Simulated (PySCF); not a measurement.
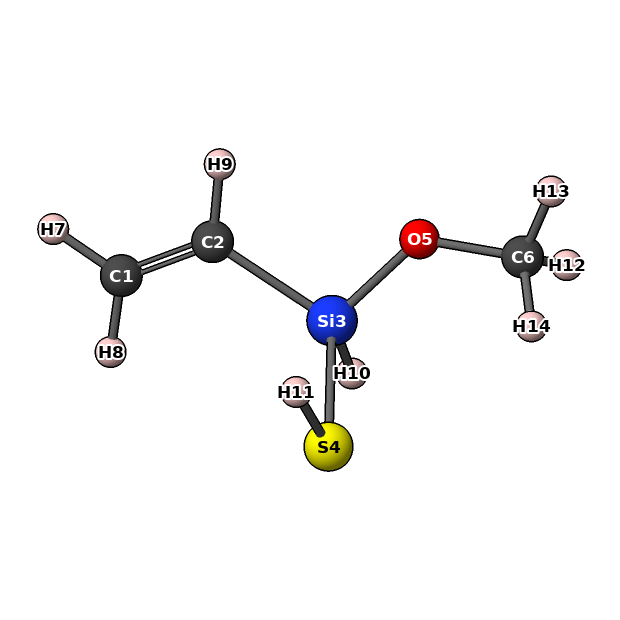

The questions are on isotropic NMR shieldings of the H atoms. The computed structure is the end point of a GFN2-xTB optimisation. No frequency run is at hand to confirm it as a minimum. Properties computed with GIAO PBE0/pcSseg-1 NMR shielding, non-relativistic, gas phase (PySCF 2.14.0).

Question: Which H atom is the most shielded (lowest chemical shift)?

Answer: H11 (31.20 ppm).

Question: Which H atom is the least shielded (highest chemical shift)?

Answer: H7 (25.16 ppm).

Question: How wide is the range of H shifts?

Answer: 6.04 ppm.

Give the isotropic NMR shieldings of the H atoms atom by atom.

| atom | σ (ppm) |
| --- | --- |
| H7 | 25.16 |
| H8 | 25.57 |
| H9 | 25.17 |
| H10 | 26.27 |
| H11 | 31.20 |
| H12 | 28.08 |
| H13 | 27.90 |
| H14 | 27.58 |

The geometry is semi-empirical. Around Si such bond lengths and angles can be off by a tenth of an ångström or more and by several degrees, and values that hang on the shape move with them.

Timing: the PBE0/pcSseg-1 NMR shielding run behind this (14 atoms in its input) needed 62 s of wall time on one thread of Intel Xeon at 2.5 GHz, with a peak memory of 0.72 GiB. The host was shared, so the time is rough.
